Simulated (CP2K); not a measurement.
Consider benzofuran at its PBE geometry (Å).

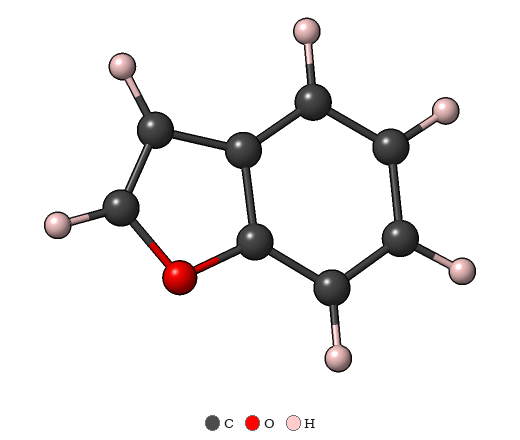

The molecule (carbon dark grey, oxygen red, hydrogen pink).

```xyz
15

C    -1.8985   -0.7680   -0.0384
C    -2.0195    0.6221    0.1570
C    -0.8932    1.4458    0.2256
C     0.3391    0.8155    0.0907
O     1.5705    1.4368    0.1267
C     2.5043    0.4267   -0.0349
C     1.9221   -0.7955   -0.1721
C     0.4987   -0.5739   -0.0967
C    -0.6514   -1.3796   -0.1646
H    -2.8014   -1.3761   -0.0896
H    -3.0097    1.0650    0.2605
H    -0.9692    2.5208    0.3791
H     3.5374    0.7548   -0.0277
H     2.4427   -1.7377   -0.3047
H    -0.5720   -2.4566   -0.3108
```

Method: CP2K XAS_TDP, all-electron GAPW, PBEh(45%), aug-cc-pVDZ, TDA, GW2X-corrected core level, no relativity.

Question: Where do the O K-edge lines lie, and how strong are they?

Leading lines: O5 535.39 eV. The leading line of an atom is its first one with 35 % of the strongest within 2.5 eV of its lowest line over the strength cut. Core ionisation energies at this level: O5 539.32 eV.

The first six lines of each atom with a strength over 0.0015:

| atom | energy (eV) | states | strength, one atom | above the computed threshold |
| --- | --- | --- | --- | --- |
| O5 (bonded to 2 C) | 535.39 | 1 | 0.0220 |  |
|  | 537.15 | 1 | 0.0020 |  |
|  | 538.27 | 1 | 0.0113 |  |
|  | 538.43 | 1 | 0.0104 |  |
|  | 538.59 | 1 | 0.0026 |  |
|  | 538.92 | 1 | 0.0254 |  |

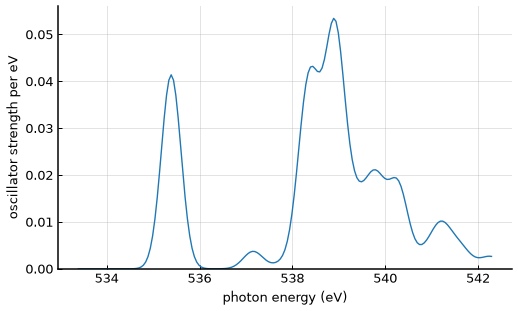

All atoms added, broadened by 0.5 eV.

Lines are vertical, at one geometry, with no vibrational structure. GW2X ionisation energies and lines can be off by 1 to 2 eV either way, and a good line position may hide errors that cancel. These values hold no scalar relativity, about 0.4 eV for O 1s. Rydberg lines, and the discretised continuum above threshold, depend on the basis and the box.

The run (CP2K, core-level spectrum, PBEh(45%), all-electron, C8H6O, 15 atoms, basis aug-cc-pVDZ) took 52 s on 2 threads of Arm Neoverse V2, shared host.

[Banner, clock and machine lines of the logs are left out without a mark of their own.]

[Logs are printed without paths, hosts, clocks, repeated set-up lines and the standing remarks that a program may print on its own settings, such as how far it seeks lower states.]

[Hosts, paths, dates, database ids (printed as entryN), source tags and the programs' standing remarks are cut or masked in the printed files.]
